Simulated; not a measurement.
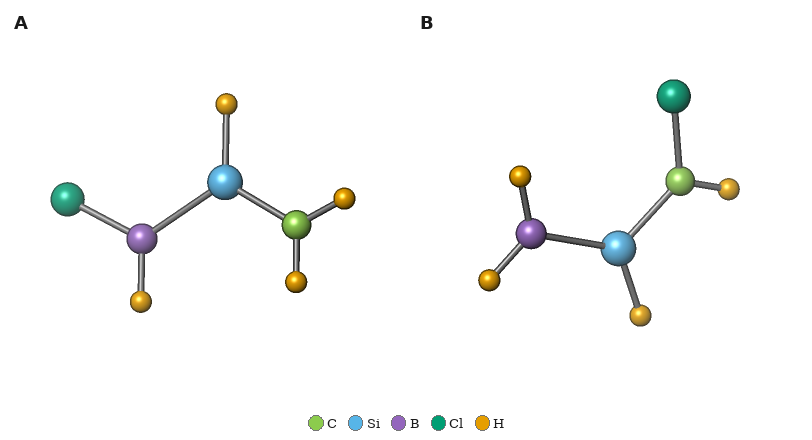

2 stationary structures of one formula. Geometries: PBE0-D4/def2-TZVP. Electronic energies: r2SCAN-D4/def2-TZVPP, without zero-point energy. No frequency run is at hand to confirm each as a minimum. Each is one conformer, not always the lowest.

**Which structure is the most stable?**

A is lowest (Cs); B lies 1.624 eV above it (Cs).

Give E(B) − E(A) in eV at these levels too: r2SCAN-D4/def2-TZVPP; RHF-CCSD(T) (frozen core)/def2-TZVPP; PBE0-D4/def2-TZVP; ωB97M-V/def2-TZVPP; B3LYP-D4/def2-TZVPP; PBE-D4/def2-TZVPP; PBE0-D4/def2-TZVPP.

```
                               level  E(B) − E(A) (eV)
                r2SCAN-D4/def2-TZVPP            +1.624
RHF-CCSD(T) (frozen core)/def2-TZVPP            +1.679
                   PBE0-D4/def2-TZVP            +1.626
                  ωB97M-V/def2-TZVPP            +1.695
                 B3LYP-D4/def2-TZVPP            +1.610
                   PBE-D4/def2-TZVPP            +1.554
                  PBE0-D4/def2-TZVPP            +1.629
```

Cost: 14 timed runs behind this (inputs of 8 atoms) took 2.7 to 69 s of wall time each (median 5.5 s), on 2 threads of Arm Neoverse V2. The hosts were shared with other jobs. The program was a development build.
